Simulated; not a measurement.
# I on Be(0001): change of the work function

Wanted: Δφ(θ) for I/Be(0001), starting from the hcp site.

Method: plane-wave DFT, PBE, built-in PAW.

## (1) Starting point

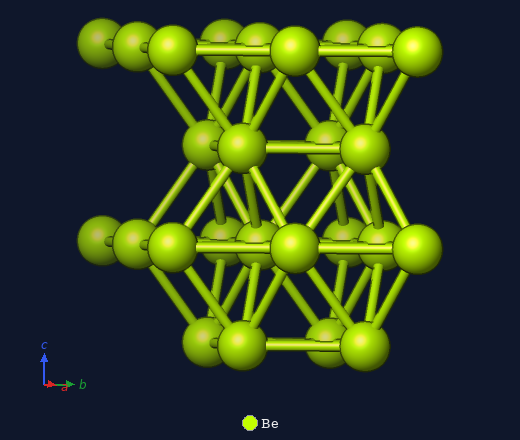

Start, viewed from the side, with the c axis up; beryllium green. 2×2×1 cells are drawn. Some periodic images of atoms are drawn too.

The cell holds 4 atoms: 4 Be. Its edges and angles: a = 2.290 Å, b = 2.290 Å, c = 23.383 Å, α = 90.0°, β = 90.0°, γ = 60.0°. Vacuum lies along c.

Structure file:

```cif
data_structure
_symmetry_space_group_name_H-M 'P 1'
_symmetry_Int_Tables_number 1
_cell_length_a 2.2900
_cell_length_b 2.2900
_cell_length_c 23.3826
_cell_angle_alpha 90.000
_cell_angle_beta 90.000
_cell_angle_gamma 60.000
_cell_volume 106.19
loop_
_atom_site_label
_atom_site_type_symbol
_atom_site_fract_x
_atom_site_fract_y
_atom_site_fract_z
_atom_site_occupancy
Be1 Be 0.66667 0.66667 0.38490 1
Be2 Be 0.00000 0.00000 0.46163 1
Be3 Be 0.66667 0.66667 0.53837 1
Be4 Be 0.00000 0.00000 0.61510 1
```

## (2) The clean slab

The bare slab comes first, as the zero from which every change is counted. The two lowest layers are held at bulk places and the upper ones relax. The dipole correction removes the false field that a one-sided slab makes across the periodic vacuum, so each face gets a flat vacuum level of its own.

input.yaml reads:

```yaml
crystal:
  lattice:
    - [2.29, 0.0, 0.0]
    - [1.145, 1.9831981747, 0.0]
    - [0.0, 0.0, 23.382645]
  atoms:
    - { symbol: Be, position: [0.6666666667, 0.6666666667, 0.3849008527] }
    - { symbol: Be, position: [0.0, 0.0, 0.4616336176] }
    - { symbol: Be, position: [0.6666666667, 0.6666666667, 0.5383663824] }
    - { symbol: Be, position: [0.0, 0.0, 0.6150991473] }
kpoints:
  mp_grid: { grid: [15, 15, 1] }
hamiltonian:
  xc: pbe
scf:
  occupations: { method: fermi_dirac, width: 0.1 }
  convergence: { dr2_threshold: 1.0e-08 }
efield:
  axis: 3
  dipole_correction: true
  ramp_position: 0.97
  ramp_width: 0.06
relax:
  f_tol: 0.02
  max_steps: 60
  constraints: [{ sites: [0, 1] }]
output:
  write_potential: true
  write_density: true
  volumetric_format: npy
```

On the command line:

```console
dft run input.yaml --threads 4 --pin off --max-ram 6144MiB --backend cpu --events-out ev --progress --plain --runs-dir out
```

Numbers of over 12 decimals in the logs are rounded to 6 here.

The log of the run:

```text
Engine: dft, aarch64-unknown-linux-gnu
Pseudopotentials: kind: paw
Pseudopotential: Be, paw, valence charge 2, recommended cutoff 420 eV (normal), Be.paw
Functional definition: PBE
  parameter kappa = 0.804
  parameter beta = 0.066725
  exchange = pbe_x(kappa = kappa, mu = beta*pi^2/3)
  correlation = pbe_c(beta = beta)
Crystal: 4 atoms, lattice volume = 106.193 Å³
Basis set: ecut = 420 eV, 2071 PW (Γ), exchange–correlation on 32×32×320 points (8 copies of the dense FFT grid, shifted against one another)
Bands: 8, of which v1, the nominal top of the filled ones, is band 4 counted from 1 (3 counted from 0)
Symmetry: 6 space group operations
k-points: 27 of 225 (time reversal used)
Non-local potential: Be, projectors of the file, l = 0: 2, l = 1: 2, l = 2: 1
PAW form: soft (Blöchl's): semilocal exchange-correlation on the pseudo side does not see the compensation charge
PAW one-centre angular grid: Be, 110 points (default); XC on 64 Gauss nodes
Initial density: superposition of atomic densities (neutral atoms: chi_scale 0, normalization atom), corrected by the library's trained network
Initial wavefunctions: pseudopotential atomic-orbital guess
Functional: x = pbe(κ = 0.804, μ = 0.219515), c = pbe(β = 0.066725)
SCF iter   1: F=—  HF=-370.028287 eV  |F-HF|=—  |Δ(HF+E_count)|=         —  Δρ=2.36e-3  dr2=3.34e-2  ethr=1.77e-3  p=0.000 e·Å  D=4.36e-15 V/Å  ΔV_dip=-0.00 eV  dr2_dipole=1.23e-9  V_vac-E_F(+/−)=5.38/5.38 eV  ⟨swp⟩=10.3  Hψ=2822  notcnv=0
efield: sawtooth ramp at fractional position 0.9700 (set: `efield.ramp_position`, or a place that a band, a saddle search or an elastic batch's reference lends), width 0.0600; the density the first Hamiltonian is built on has a dipole p = 0.000 e·Å; the dipole correction subtracts the counter field D = 4.36e-15 V/Å, which shifts the + side's vacuum level by -0.00 eV against the − side's; the planar-averaged density in the ramp window peaks in size at 3.5e-6 e/Å³
preconditioner: auto → LDOS  [metal: Δε(μ)=0.118 eV  Ē_g=8.103 eV  σ=0.100 eV  W_gap=0.28  n_scr=12 (ndim 8)  ℏωp=10.2 eV  f_vac=0.581  D(μ)=1.58/eV (n_scr^D=12)  β→1.0]
SCF iter   2: F=—  HF=-370.025612 eV  |F-HF|=—  |Δ(HF+E_count)|=   2.67e-3  Δρ=1.36e-3  dr2=6.40e-3  ethr=4.18e-4  p=0.000 e·Å  D=5.60e-5 V/Å  ΔV_dip=-0.00 eV  dr2_dipole=1.15e-6  V_vac-E_F(+/−)=5.32/5.32 eV  ⟨swp⟩=1.9  Hψ=486  notcnv=0
SCF iter   3: F=—  HF=-370.024738 eV  |F-HF|=—  |Δ(HF+E_count)|=   8.74e-4  Δρ=5.25e-4  dr2=1.67e-3  ethr=8.00e-5  p=-0.000 e·Å  D=-6.19e-5 V/Å  ΔV_dip=0.00 eV  dr2_dipole=2.67e-9  V_vac-E_F(+/−)=5.30/5.30 eV  ⟨swp⟩=2.6  Hψ=358  notcnv=0
SCF iter   4: F=—  HF=-370.024552 eV  |F-HF|=—  |Δ(HF+E_count)|=   1.86e-4  Δρ=2.25e-4  dr2=3.28e-4  ethr=2.09e-5  p=0.000 e·Å  D=5.69e-7 V/Å  ΔV_dip=-0.00 eV  dr2_dipole=7.66e-8  V_vac-E_F(+/−)=5.30/5.30 eV  ⟨swp⟩=1.6  Hψ=247  notcnv=0
SCF iter   5: F=—  HF=-370.024511 eV  |F-HF|=—  |Δ(HF+E_count)|=   4.12e-5  Δρ=4.48e-5  dr2=1.42e-5  ethr=4.10e-6  p=-0.000 e·Å  D=-9.56e-6 V/Å  ΔV_dip=0.00 eV  dr2_dipole=2.29e-9  V_vac-E_F(+/−)=5.30/5.30 eV  ⟨swp⟩=2.1  Hψ=302  notcnv=0
SCF iter   6: F=—  HF=-370.024531 eV  |F-HF|=—  |Δ(HF+E_count)|=   2.02e-5  Δρ=7.01e-6  dr2=2.61e-7  ethr=1.78e-7  p=0.000 e·Å  D=2.59e-7 V/Å  ΔV_dip=-0.00 eV  dr2_dipole=6.29e-9  V_vac-E_F(+/−)=5.30/5.30 eV  ⟨swp⟩=2.4  Hψ=333  notcnv=0
SCF iter   7: F=—  HF=-370.024532 eV  |F-HF|=—  |Δ(HF+E_count)|=   9.04e-7  Δρ=9.74e-7  dr2=4.00e-9  ethr=1.25e-10  p=-0.000 e·Å  D=-4.02e-7 V/Å  ΔV_dip=0.00 eV  dr2_dipole=3.40e-10  V_vac-E_F(+/−)=5.30/5.30 eV  ⟨swp⟩=9.2  Hψ=1535  notcnv=0
SCF iter   8: F=-370.024532 eV  HF=-370.024532 eV  |F-HF|=1.09e-9  |Δ(HF+E_count)|=   7.51e-9  Δρ=3.18e-7  dr2=5.62e-10  ethr=5.00e-11  p=0.000 e·Å  D=2.00e-7 V/Å  ΔV_dip=-0.00 eV  dr2_dipole=1.21e-10  V_vac-E_F(+/−)=5.30/5.30 eV  ⟨swp⟩=7.6  Hψ=1245  notcnv=0
SCF 1 converged in 8 iterations: F = -370.024532 eV  dr2 = 5.62e-10
  greatest PAW one-centre occupation: 0.367 electrons in one spin orbital (limit 2), on the Be atom at site 2 (counted from 0), in its partial waves of l = 0
relax step   1: F+E_penalty+E_count = -370.02453214 eV  Δ(F+E_penalty+E_count) = +0.000e0 eV  max|allowed force component| = 1.160e-1 eV/Å  Δτ_max = 0.0000 Å  (8 SCF iters, accepted)
Initial density: handed on by an earlier stage of this run
Initial wavefunctions: those handed on with the density
iter 1 solved again at ethr=6.71e-5 eV; its pass at ethr=3.10e-3 eV (dr2=5.37e-3 eV) is discarded
SCF iter   1: F=—  HF=-370.026842 eV  |F-HF|=—  |Δ(HF+E_count)|=         —  Δρ=8.41e-4  dr2=4.75e-3  ethr=6.71e-5  p=0.000 e·Å  D=1.99e-7 V/Å  ΔV_dip=-0.00 eV  dr2_dipole=1.18e-4  V_vac-E_F(+/−)=5.29/5.29 eV  ⟨swp⟩=2.3  Hψ=1333  notcnv=0
efield: sawtooth ramp at fractional position 0.9700 (set: `efield.ramp_position`, or a place that a band, a saddle search or an elastic batch's reference lends), width 0.0600; the density the first Hamiltonian is built on has a dipole p = 0.000 e·Å; the dipole correction subtracts the counter field D = 1.99e-7 V/Å, which shifts the + side's vacuum level by -0.00 eV against the − side's; the planar-averaged density in the ramp window peaks in size at 3.2e-8 e/Å³
preconditioner: auto → LDOS  [metal: Δε(μ)=0.123 eV  Ē_g=8.100 eV  σ=0.100 eV  W_gap=0.30  n_scr=12 (ndim 8)  ℏωp=10.2 eV  f_vac=0.569  D(μ)=1.69/eV (n_scr^D=12)  β→1.0]
SCF iter   2: F=—  HF=-370.026172 eV  |F-HF|=—  |Δ(HF+E_count)|=   6.70e-4  Δρ=4.70e-4  dr2=6.62e-4  ethr=5.94e-5  p=-0.000 e·Å  D=-5.03e-4 V/Å  ΔV_dip=0.01 eV  dr2_dipole=1.47e-5  V_vac-E_F(+/−)=5.31/5.30 eV  ⟨swp⟩=2.6  Hψ=319  notcnv=0
SCF iter   3: F=—  HF=-370.026154 eV  |F-HF|=—  |Δ(HF+E_count)|=   1.83e-5  Δρ=1.38e-4  dr2=9.67e-5  ethr=8.27e-6  p=0.000 e·Å  D=7.35e-5 V/Å  ΔV_dip=-0.00 eV  dr2_dipole=3.93e-7  V_vac-E_F(+/−)=5.30/5.30 eV  ⟨swp⟩=2.4  Hψ=312  notcnv=0
SCF iter   4: F=—  HF=-370.026167 eV  |F-HF|=—  |Δ(HF+E_count)|=   1.31e-5  Δρ=5.09e-5  dr2=1.59e-5  ethr=1.21e-6  p=0.000 e·Å  D=1.82e-4 V/Å  ΔV_dip=-0.00 eV  dr2_dipole=4.45e-8  V_vac-E_F(+/−)=5.30/5.30 eV  ⟨swp⟩=2.2  Hψ=305  notcnv=0
SCF iter   5: F=—  HF=-370.026165 eV  |F-HF|=—  |Δ(HF+E_count)|=   1.96e-6  Δρ=1.06e-5  dr2=5.26e-7  ethr=1.98e-7  p=0.000 e·Å  D=1.83e-4 V/Å  ΔV_dip=-0.00 eV  dr2_dipole=8.44e-8  V_vac-E_F(+/−)=5.30/5.30 eV  ⟨swp⟩=2.1  Hψ=304  notcnv=0
SCF iter   6: F=—  HF=-370.026166 eV  |F-HF|=—  |Δ(HF+E_count)|=   1.04e-6  Δρ=2.71e-6  dr2=2.58e-8  ethr=6.57e-9  p=0.000 e·Å  D=1.81e-4 V/Å  ΔV_dip=-0.00 eV  dr2_dipole=5.97e-9  V_vac-E_F(+/−)=5.30/5.30 eV  ⟨swp⟩=2.2  Hψ=320  notcnv=0
SCF iter   7: F=-370.026166 eV  HF=-370.026166 eV  |F-HF|=3.90e-9  |Δ(HF+E_count)|=   7.37e-8  Δρ=5.08e-7  dr2=9.60e-10  ethr=1.25e-10  p=0.000 e·Å  D=1.78e-4 V/Å  ΔV_dip=-0.00 eV  dr2_dipole=1.46e-10  V_vac-E_F(+/−)=5.30/5.30 eV  ⟨swp⟩=9.6  Hψ=1275  notcnv=0
SCF 2 converged in 7 iterations: F = -370.026166 eV  dr2 = 9.60e-10
  greatest PAW one-centre occupation: 0.367 electrons in one spin orbital (limit 2), on the Be atom at site 1 (counted from 0), in its partial waves of l = 0
relax step   2: F+E_penalty+E_count = -370.02616632 eV  Δ(F+E_penalty+E_count) = -1.634e-3 eV  max|allowed force component| = 6.199e-2 eV/Å  Δτ_max = 0.0200 Å  (7 SCF iters, accepted)
SCF iter   1: F=—  HF=-370.028049 eV  |F-HF|=—  |Δ(HF+E_count)|=         —  Δρ=1.04e-3  dr2=8.04e-3  ethr=1.02e-3  p=0.000 e·Å  D=1.78e-4 V/Å  ΔV_dip=-0.00 eV  dr2_dipole=3.59e-4  V_vac-E_F(+/−)=5.28/5.29 eV  ⟨swp⟩=3.8  Hψ=987  notcnv=0
efield: sawtooth ramp at fractional position 0.9700 (set: `efield.ramp_position`, or a place that a band, a saddle search or an elastic batch's reference lends), width 0.0600; the density the first Hamiltonian is built on has a dipole p = 0.000 e·Å; the dipole correction subtracts the counter field D = 1.78e-4 V/Å, which shifts the + side's vacuum level by -0.00 eV against the − side's; the planar-averaged density in the ramp window peaks in size at 3.6e-8 e/Å³
preconditioner: auto → LDOS  [metal: Δε(μ)=0.095 eV  Ē_g=8.083 eV  σ=0.100 eV  W_gap=0.23  n_scr=12 (ndim 8)  ℏωp=10.2 eV  f_vac=0.569  D(μ)=1.69/eV (n_scr^D=12)  β→1.0]
SCF iter   2: F=—  HF=-370.026992 eV  |F-HF|=—  |Δ(HF+E_count)|=   1.06e-3  Δρ=6.08e-4  dr2=1.71e-3  ethr=1.01e-4  p=-0.000 e·Å  D=-2.55e-4 V/Å  ΔV_dip=0.01 eV  dr2_dipole=1.58e-4  V_vac-E_F(+/−)=5.32/5.31 eV  ⟨swp⟩=1.8  Hψ=485  notcnv=0
SCF iter   3: F=—  HF=-370.026862 eV  |F-HF|=—  |Δ(HF+E_count)|=   1.30e-4  Δρ=1.87e-4  dr2=2.35e-4  ethr=2.14e-5  p=0.000 e·Å  D=3.99e-4 V/Å  ΔV_dip=-0.01 eV  dr2_dipole=1.89e-5  V_vac-E_F(+/−)=5.30/5.31 eV  ⟨swp⟩=1.9  Hψ=284  notcnv=0
SCF iter   4: F=—  HF=-370.026854 eV  |F-HF|=—  |Δ(HF+E_count)|=   7.85e-6  Δρ=6.43e-5  dr2=2.05e-5  ethr=2.94e-6  p=0.000 e·Å  D=5.23e-4 V/Å  ΔV_dip=-0.01 eV  dr2_dipole=6.64e-7  V_vac-E_F(+/−)=5.30/5.31 eV  ⟨swp⟩=2.1  Hψ=301  notcnv=0
SCF iter   5: F=—  HF=-370.026879 eV  |F-HF|=—  |Δ(HF+E_count)|=   2.46e-5  Δρ=1.69e-5  dr2=7.21e-7  ethr=2.57e-7  p=0.000 e·Å  D=4.79e-4 V/Å  ΔV_dip=-0.01 eV  dr2_dipole=4.20e-9  V_vac-E_F(+/−)=5.30/5.31 eV  ⟨swp⟩=2.7  Hψ=336  notcnv=0
SCF iter   6: F=—  HF=-370.026879 eV  |F-HF|=—  |Δ(HF+E_count)|=   3.75e-7  Δρ=3.52e-6  dr2=8.50e-9  ethr=1.25e-10  p=0.000 e·Å  D=4.64e-4 V/Å  ΔV_dip=-0.01 eV  dr2_dipole=4.52e-10  V_vac-E_F(+/−)=5.30/5.31 eV  ⟨swp⟩=9.0  Hψ=1561  notcnv=0
SCF iter   7: F=-370.026879 eV  HF=-370.026879 eV  |F-HF|=9.05e-9  |Δ(HF+E_count)|=   6.70e-8  Δρ=8.39e-7  dr2=8.65e-10  ethr=1.06e-10  p=0.000 e·Å  D=4.51e-4 V/Å  ΔV_dip=-0.01 eV  dr2_dipole=3.71e-11  V_vac-E_F(+/−)=5.30/5.31 eV  ⟨swp⟩=7.8  Hψ=1295  notcnv=0
SCF 3 converged in 7 iterations: F = -370.026879 eV  dr2 = 8.65e-10
relax step   3: F+E_penalty+E_count = -370.02687926 eV  Δ(F+E_penalty+E_count) = -7.129e-4 eV  max|allowed force component| = 3.148e-3 eV/Å  Δτ_max = 0.0259 Å  (7 SCF iters, accepted)
NSCF: frozen V_eff on 27 k-points
the band table was solved once a step of the walk had ended and its energy, with any forces and stress, was formed, with the checks that follow a solve (2733 applications of the Hamiltonian). They found nothing against the state; the energy, forces and stress were not computed again (output.eigenvalues in the input reference)
WARN: The output density's exchange-correlation potential varies sharply where the density is thin. Do not read a vacuum level from v_tot or v_xc, or from such a field of the output density. On a cell that repeats whose density bears no net charge and no dipole along the vacuum's axis use v_es (v_loc + v_h of the components); under efield.dipole_correction with no amplitude use v_es + v_field, which holds any externa [...]
SCF converged after 7 iterations
Free energy (F): -370.026879 eV
Harris-Foulkes:  -370.026879 eV  (|F-HF|=9.05e-9)
Internal energy: -369.976240 eV  (E = F + TS)
E sigma→0 (E₀):  -370.001560 eV
Entropy (-TS):   -0.050639 eV (-12.660 meV/atom)
Fermi energy:    -1.421154 eV
Dipole field:    D = 0.000440 V/Å  (p = 0.000258 e·Å, saw-weighted, corrected)
Work function:   Φ+ = 5.2976 eV   Φ− = 5.3079 eV
Levels:          The Fermi level and band energies are counted from a zero that moves with the ramp; work functions are not
--- Per-component energies (eV) ---
  E_band       = -41.167291
  E_kinetic    = 77.753307
  E_local      = -2357.664836  (includes V_loc(G=0)·N_el)
  E_nonlocal   = 18.038920
  E_hartree    = 1152.949895
  E_xc         = -76.364721
  E_vxc        = -79.591085  (∫ρ·V_xc dr)
  E_paw        = -238.143816  (= ΣΔE_a)
  E_vpaw       = -5.604100  (= ΣTr[D̂ρ^β])
  E_aug_tail   = -0.000003  (compensation charges beyond the density's cutoff)
  E_efield     = 0.000000  (sawtooth field / dipole correction)
  E_vefield    = -0.000046  (∫n·V_field dr)
  E_ewald      = 1053.455013
  E_smearing   = -0.050639  (= −TS)
  E_closure    = -0.000000  (closes the sum)
  Σ components = -370.026879   (vs F -370.026879, Δ=0.00e0)
--- Forces (eV/Å), atoms counted from 1 ---
  atom   1  Be    -0.00000000    -0.00000000    -0.11938050
  atom   2  Be     0.00000000     0.00000000     0.11973952
  atom   3  Be     0.00000000    -0.00000000    -0.00314774
  atom   4  Be     0.00000000     0.00000000     0.00279109
  max |Σ_I F_I| component: 2.37e-6 eV/Å
--- Band table (eV; the first three rows and the last of 27) ---
  k-point 0: bands = ["-11.3782", "-9.9671", "-7.8453", "-4.5483", "-3.4143", "2.2580", "3.3064", "4.0845"]
  k-point 1: bands = ["-11.2517", "-9.8391", "-7.7138", "-4.4182", "-3.2555", "2.3616", "3.4662", "4.2341"]
  k-point 2: bands = ["-10.8721", "-9.4558", "-7.3215", "-4.0337", "-2.7803", "2.6563", "3.9417", "4.6843"]
  k-point 26: bands = ["-2.5122", "-1.7725", "-1.7208", "-0.8783", "-0.6366", "-0.5650", "1.4656", "4.2328"]
--- Relaxed structure (3 steps of the walk, 3 accepted, 0 SCFs on fresh bases) ---
  F+E_penalty+E_count = -370.02687926 eV   max|allowed force component| = 3.148e-3 eV/Å
  atoms:
    - { symbol: Be, position: [0.666667, 0.666667, 0.3849008527] }
    - { symbol: Be, position: [0.0, 0.0, 0.4616336176] }
    - { symbol: Be, position: [0.666667, 0.666667, 0.538630] }
    - { symbol: Be, position: [0, 0, 0.617064] }
```

Run time: 5 s. Hardware: 4 threads of Arm Neoverse N1, shared host; peak memory 0.43 GiB.

Relaxation path:

```
step  energy less that of the first step (eV)  largest force component (eV/Å)
   1                                   0.0000                          0.1160
   2                                  -0.0016                          0.0620
   3                                  -0.0023                          0.0031
```

Forces are held to the 6 operations that the run works with; a distortion that breaks them can't arise in this run.

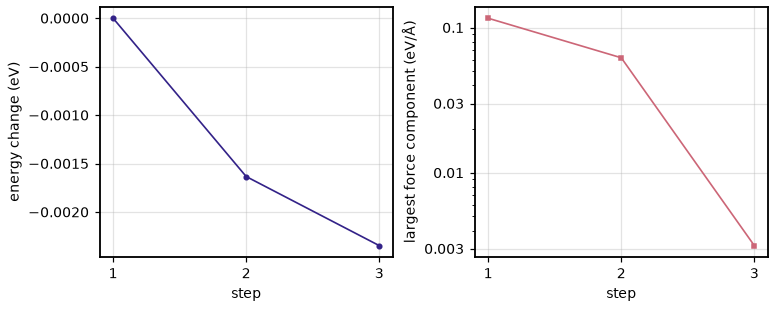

Energy and largest force along the relaxation.

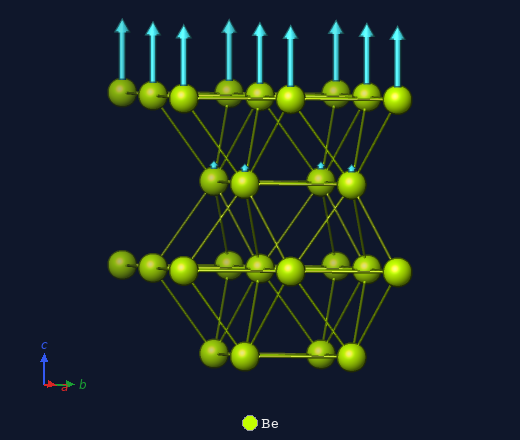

Displacements in the relaxation, exaggerated; the longest in the cell stands for 0.05 Å. 2×2×1 cells are drawn. Some periodic images of atoms are drawn too.

The atoms that moved most (Å):

```
atom     dx     dy     dz  length
 Be4  0.000  0.000  0.046   0.046
 Be3  0.000  0.000  0.006   0.006
```

This step gave:

| Property | Result |
| --- | --- |
| energy at zero smearing | -370.0016 eV |
| work function, upper face | 5.298 eV |
| dipole along the normal | 2.58e-4 e·Å |

Running mean over 1.794 Å of the planar mean; the ramp of the sawtooth is left out. Electron's electrostatic potential energy less the Fermi level against z:

```
z (Å)  electron's electrostatic potential energy less the Fermi level (eV)
    3                                                                 5.31
    4                                                                 5.31
    5                                                                 5.31
    6                                                                 5.27
    7                                                                 4.81
    8                                                               0.0300
    9                                                                -5.93
   10                                                                -6.34
   11                                                                -6.42
   12                                                                -6.42
   13                                                                -6.26
   14                                                                -6.09
   15                                                                -3.71
   16                                                                 3.83
   17                                                                 5.19
   18                                                                 5.29
   19                                                                 5.30
   20                                                                 5.30
```

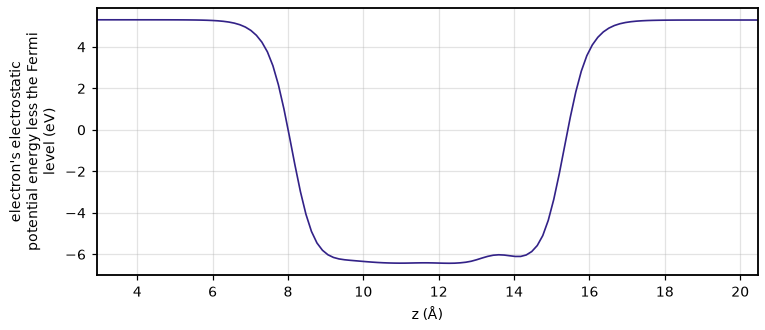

Electron's electrostatic potential energy less the Fermi level against z.

The relaxation took 3 steps and lowered the energy by 0.0023 eV; the largest force on the free atoms ends at 0.0031 eV/Å.

The work function of the upper face is 5.30 eV.

(Continued in part 2 of 4.)

[Logs are printed without paths, hosts, clocks, repeated set-up lines and the standing remarks that a program may print on its own settings, such as how far it seeks lower states.]

[Hosts, paths, dates, database ids (printed as entryN), source tags and the programs' standing remarks are cut or masked in the printed files.]

[Maps of the electrostatic potential energy from the program leave out the sawtooth potential of an applied field or a dipole correction, so their vacuum need not be flat; planar profiles and work functions include it.]
